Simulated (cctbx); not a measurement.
# Bonding in the diffraction of BaSn₂

BaSn₂ (space group P3̄m1, No. 164), with a = 4.780 Å and c = 5.523 Å. Static structure factors of the conventional cell, from a density by PBE in GPAW (a 450 eV cutoff and 6 × 6 × 4 k-points), are set against those of free spherical atoms at the same places. The geometry is the one relaxed with PBE.

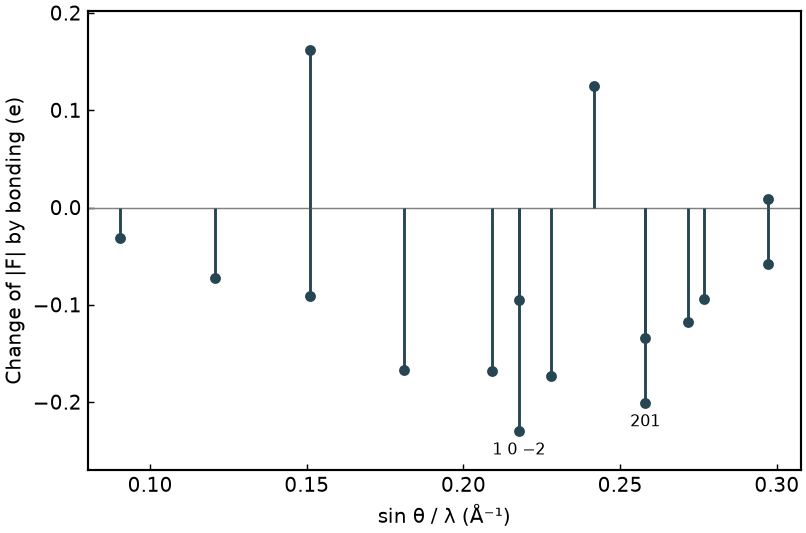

Among the reflections shown the largest change is on 1 0 −2: |F| goes from 33.08 to 32.85 e, a change of −0.7 %.

| reflection | d (Å) | free atoms (e) | crystal (e) | change (e) |
| --- | --- | --- | --- | --- |
| 001 | 5.523 | 23.64 | 23.61 | −0.031 |
| 100 | 4.140 | 4.67 | 4.60 | −0.072 |
| 101 | 3.312 | 38.06 | 37.97 | −0.091 |
| 1 0 −1 | 3.312 | 127.12 | 127.28 | 0.162 |
| 002 | 2.762 | 70.17 | 70.00 | −0.167 |
| 110 | 2.390 | 123.54 | 123.37 | −0.168 |
| 102 | 2.297 | 96.96 | 96.86 | −0.095 |
| 1 0 −2 | 2.297 | 33.08 | 32.85 | −0.230 |

Values given without a source come from calculations.

Wall times in the study that this comes from, which may hold more runs than are used here (BaSn2), on shared hosts:

| program | run | level | atoms | k-mesh | cutoff | hardware | wall time |
| --- | --- | --- | --- | --- | --- | --- | --- |
| GPAW | SCF and density | PBE | 3 | 6×6×4 | 450 eV | 4 MPI ranks of Arm Neoverse V1 | 9.8 s |
| cctbx | structure factors | – | – | – | – | 1 thread of Arm Neoverse V1 | 0.28 s |

Each time is that of one step. Some steps read the files of earlier runs, which need not all be listed here.
